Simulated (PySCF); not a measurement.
# Cyclopropylisocyanide (C₄H₅N): NMR shifts, electronic excitations and K edges in gas and solvents, part 2 of 2

PySCF 2.14.0. Atoms count from 0.

## Step 7: TDDFT and polarisability: CAM-B3LYP/def2-SVPD in tetrahydrofuran

What the job is given:

```
{"job": {"kind": "uv", "xc": "CAM-B3LYP", "basis": "def2-SVPD", "solvent": "tetrahydrofuran", "nstates": 6, "ntriplets": 0}, "charge": 0, "multiplicity": 1}
C      2.669631    -0.751987    -0.334563
N      1.594715    -0.491348     0.058483
C      0.321791    -0.192345     0.534830
C     -0.446684     0.942113    -0.083493
C     -0.872504    -0.470479    -0.334382
H      0.220682    -0.351968     1.612441
H      0.043834     1.478491    -0.898940
H     -1.041518     1.566765     0.587000
H     -0.670538    -0.896382    -1.319923
H     -1.770004    -0.852914     0.157411
```

Method: TDDFT CAM-B3LYP/def2-SVPD, vertical, IEF-PCM tetrahydrofuran (non-equilibrium linear response), core orbitals frozen in the response.

The log of the run:

```text
coarse grid: 8512 points
cycle   1  E = -209.7940746583  dE =  7.651e-01  |g| = 2.325e-01  |ddm| = 4.378e+00
cycle   2  E = -209.8031461925  dE = -9.072e-03  |g| = 1.731e-01  |ddm| = 7.234e-01
cycle   3  E = -209.8093457002  dE = -6.200e-03  |g| = 5.920e-02  |ddm| = 2.698e-01
cycle   4  E = -209.8099316210  dE = -5.859e-04  |g| = 3.275e-02  |ddm| = 7.767e-02
cycle   5  E = -209.8101559982  dE = -2.244e-04  |g| = 3.135e-03  |ddm| = 3.105e-02
cycle   6  E = -209.8101589595  dE = -2.961e-06  |g| = 6.762e-04  |ddm| = 8.441e-03
final grid: 82688 points
cycle   7  E = -209.8509405044  dE = -2.333e-05  |g| = 2.413e-03  |ddm| = 5.009e-02
cycle   8  E = -209.8509405766  dE = -7.216e-08  |g| = 2.487e-03  |ddm| = 7.281e-03
cycle   9  E = -209.8509420425  dE = -1.466e-06  |g| = 4.788e-04  |ddm| = 2.683e-03
cycle  10  E = -209.8509420828  dE = -4.026e-08  |g| = 2.074e-04  |ddm| = 5.845e-04
cycle  11  E = -209.8509420922  dE = -9.404e-09  |g| = 2.451e-05  |ddm| = 2.502e-04
cycle  12  E = -209.8509420923  dE = -1.763e-10  |g| = 3.770e-06  |ddm| = 5.834e-05
converged SCF energy = -209.8509420923

Static polarisability (au): isotropic 63.484, principal 53.365 55.936 81.150

Singlet excitations
state   eV       nm        f      main configurations
  1   7.0330    176.3   0.00083   H->L 0.71, H->L+2 0.16
  2   7.5234    164.8   0.09067   H->L+1 0.62, H-1->L 0.20
  3   7.8763    157.4   0.00367   H-1->L+1 0.70, H-4->L+1 0.22
  4   8.1151    152.8   0.07546   H-2->L 0.60, H-2->L+2 0.22
  5   8.2147    150.9   0.09044   H-2->L+1 0.86
  6   8.3599    148.3   0.00039   H->L+2 0.57, H->L 0.20, H->L+4 0.13
```

Run time: 7.2 s. Hardware: 1 thread of INTEL XEON PLATINUM 8581C at 2.30GHz, shared host; peak memory 0.63 GiB.

This run: HOMO -9.69 eV, LUMO 1.40 eV; lowest singlet 7.03 eV.

## Step 8: Core excitations: BHandHLYP/aug-pcX-1+pcseg-1

Same as in step 7 but for these lines:

```diff
@@ -1,2 +1,2 @@
-{"job": {"kind": "uv", "xc": "CAM-B3LYP", "basis": "def2-SVPD", "solvent": "tetrahydrofuran", "nstates": 6, "ntriplets": 0}, "charge": 0, "multiplicity": 1}
+{"job": {"kind": "xas", "xc": "BHandHLYP", "basis": {"default": "aug-pcX-1", "H": "pcseg-1"}}, "charge": 0, "multiplicity": 1}
 C      2.669631    -0.751987    -0.334563
```

Level: core-valence-separated TDA BHandHLYP/aug-pcX-1 H:pcseg-1, K edges, non-relativistic, gas phase.

The log of the run:

```text
coarse grid: 8512 points
cycle   1  E = -209.8876960611  dE =  8.340e-01  |g| = 2.663e-01  |ddm| = 3.708e+00
cycle   2  E = -209.9005479598  dE = -1.285e-02  |g| = 1.837e-01  |ddm| = 7.524e-01
cycle   3  E = -209.9063253015  dE = -5.777e-03  |g| = 8.965e-02  |ddm| = 2.665e-01
cycle   4  E = -209.9078505992  dE = -1.525e-03  |g| = 3.556e-02  |ddm| = 1.101e-01
cycle   5  E = -209.9081019646  dE = -2.514e-04  |g| = 2.626e-03  |ddm| = 3.205e-02
cycle   6  E = -209.9081040524  dE = -2.088e-06  |g| = 8.473e-04  |ddm| = 5.959e-03
final grid: 82688 points
cycle   7  E = -209.9458518826  dE = -5.647e-05  |g| = 2.773e-03  |ddm| = 3.582e-02
cycle   8  E = -209.9458516895  dE =  1.931e-07  |g| = 2.698e-03  |ddm| = 6.644e-03
cycle   9  E = -209.9458532997  dE = -1.610e-06  |g| = 6.722e-04  |ddm| = 3.630e-03
cycle  10  E = -209.9458533729  dE = -7.320e-08  |g| = 3.221e-04  |ddm| = 9.486e-04
cycle  11  E = -209.9458533945  dE = -2.151e-08  |g| = 2.248e-05  |ddm| = 2.989e-04
cycle  12  E = -209.9458533946  dE = -1.384e-10  |g| = 6.277e-06  |ddm| = 5.668e-05
converged SCF energy = -209.9458533946

C K edge
   eV          f      from atoms
  283.076   0.08101   C0
  283.291   0.07853   C0
  286.125   0.00889   C3 C4
  286.135   0.01749   C4 C3
  286.238   0.00693   C4 C3
  286.249   0.07213   C3 C4
  286.480   0.01082   C3 C4
  286.492   0.02560   C4 C3
  287.226   0.00536   C4 C3
  287.228   0.00157   C3 C4
  287.240   0.01789   C2
  287.323   0.01027   C3 C4
  287.334   0.00517   C4 C3
  287.600   0.00046   C0
  287.696   0.02441   C2
  287.982   0.00261   C0
  287.991   0.00996   C3 C4
  288.000   0.00635   C4 C3
  288.057   0.00201   C0
  288.206   0.00020   C3 C4

N K edge
   eV          f      from atoms
  398.755   0.04512   N1
  398.800   0.04732   N1
  401.942   0.00243   N1
  402.414   0.00292   N1
  402.504   0.00056   N1
  402.666   0.00156   N1
  403.174   0.00679   N1
  403.960   0.00034   N1
```

Wall time 6.9 s (1 thread of INTEL XEON PLATINUM 8581C at 2.30GHz, shared host); peak memory 0.77 GiB.

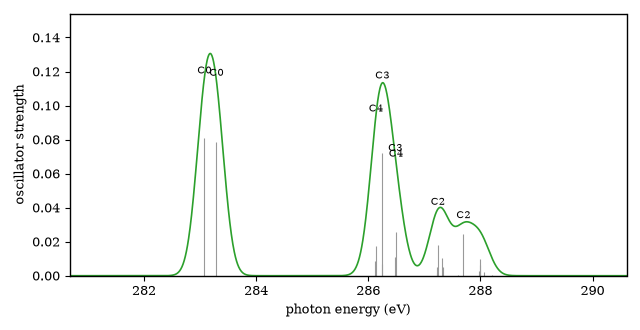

The C K edge. Lines are broadened to a width of 0.40 eV (Gaussian).

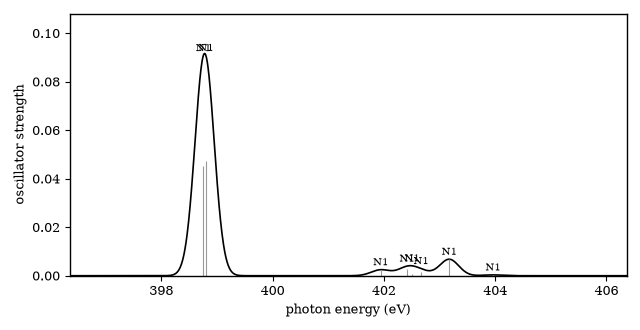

The N K edge. Lines are broadened to a width of 0.40 eV (Gaussian).

## Step 9: Side by side: NMR shifts

Shifts (ppm), means over like atoms, with basis size and wall time:

| run | C0 | C2 | C3 | H5 | H6 | H7 | N1 | functions | time |
| --- | --- | --- | --- | --- | --- | --- | --- | --- | --- |
| PBE0/pcSseg-1 in chloroform | 172.9 | 21.4 | 12.2 | 2.66 | 1.05 | 1.02 | 210.4 | 110 | 5.2 s |
| PBE0/pcSseg-1 in tetrahydrofuran | 172.0 | 21.5 | 12.4 | 2.70 | 1.06 | 1.05 | 211.8 | 110 | 4.3 s |

The continuum's effect on the ground state:

| solvent | ε | polarisation energy (Eh) | μ (D) |
| --- | --- | --- | --- |
| chloroform | 4.71 | -0.0069 | 4.68 |
| tetrahydrofuran | 7.43 | -0.0080 | 4.79 |

## Step 10: Run by run: electronic excitations

Excitations and ground-state properties, with basis size and wall time:

| run | lowest singlet (eV) | brightest (eV) | f | gap (eV) | α (Å³) | μ (D) | functions | time |
| --- | --- | --- | --- | --- | --- | --- | --- | --- |
| CAM-B3LYP/def2-SVPD | 7.22 | 8.14 | 0.072 | 11.00 | 7.49 | 4.02 | 140 | 10 s |
| CAM-B3LYP/def2-SVPD in chloroform | 7.06 | 7.55 | 0.092 | 11.09 | 9.12 | 4.80 | 140 | 7.3 s |
| CAM-B3LYP/def2-SVPD in tetrahydrofuran | 7.03 | 7.52 | 0.091 | 11.09 | 9.41 | 4.92 | 140 | 7.2 s |

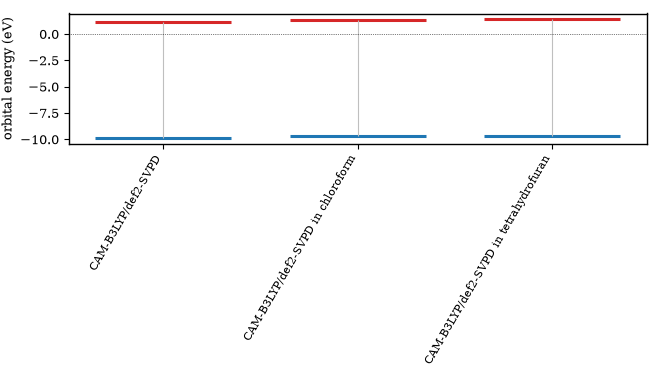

HOMO (blue) and LUMO (red) run by run.

The continuum's effect on the ground state:

| solvent | ε | polarisation energy (Eh) | μ (D) |
| --- | --- | --- | --- |
| chloroform | 4.71 | -0.0071 | 4.80 |
| tetrahydrofuran | 7.43 | -0.0083 | 4.92 |

## Step 11: Results

The summary covers parts 1 to 2.

| quantity | value |
| --- | --- |
| point group | Cs |
| rotational constants (main isotopes) | 16.09, 3.72, 3.50 GHz |
| 13C shifts against TMS (PBE0/pcSseg-1, chloroform, means over atoms taken as alike) | 172.9, 21.4, 12.2 ppm |
| 1H shifts against TMS (PBE0/pcSseg-1, chloroform, means over atoms taken as alike) | 2.66, 1.05, 1.02 ppm |
| 15N shifts against NH3 (PBE0/pcSseg-1, chloroform) | 210.4 ppm |
| lowest singlet (CAM-B3LYP/def2-SVPD) | 7.22 eV (172 nm), f = 0.001 |
| brightest single state of those computed | state 5, 8.14 eV, f = 0.072 |
| surface potential, least and greatest | -1.79 V and 1.31 V |
| C K edge | first line 283.08 eV, strongest 283.08 eV (f = 0.081) |
| N K edge | first line 398.75 eV, strongest 398.80 eV (f = 0.047) |
| range of the shift of N1 | 210.4 to 211.8 ppm |
| range of the lowest singlet | 7.03 to 7.22 eV |

In words: The optimisation took 7 steps and gained 0.102 eV; among the close pairs (by a distance rule), C4–H8 changed most, from 1.048 to 1.092 Å. At PBE0/pcSseg-1: Shielding is most anisotropic at N1 (span 453 ppm, paramagnetic term -275 ppm). The lowest singlet, at 7.22 eV, is HOMO→LUMO 0.53, HOMO→LUMO+4 0.22 and is weak; of the 6 states computed, the strongest absorption comes from state 5 at 8.14 eV. At the C edge the strongest single line lifts a 1s electron of C0 into several orbitals, led by LUMO+5 (weight 0.31), and it is the first line. At the N edge the strongest single line lifts a 1s electron of N1 into several orbitals, led by LUMO+4 (weight 0.65), 0.0 eV above the first line. Absolute edge energies from this method are off by several eV; spacings are better. Across the 2 runs the shift of N1 moves most, between 210.4 (PBE0/pcSseg-1 in chloroform) and 211.8 ppm (PBE0/pcSseg-1 in tetrahydrofuran). The continuum holds electrostatics alone: no hydrogen bonds to the solvent, and the gas-phase geometry is kept. The lowest singlet runs from 7.03 eV (CAM-B3LYP/def2-SVPD in tetrahydrofuran) to 7.22 eV (CAM-B3LYP/def2-SVPD), while the orbital gap spans 11.00 to 11.09 eV. The lowest state need not be the same one in every run.

Hardware for the timed runs behind this: one thread of Intel Xeon Platinum 8581C. The machines were shared with other jobs.
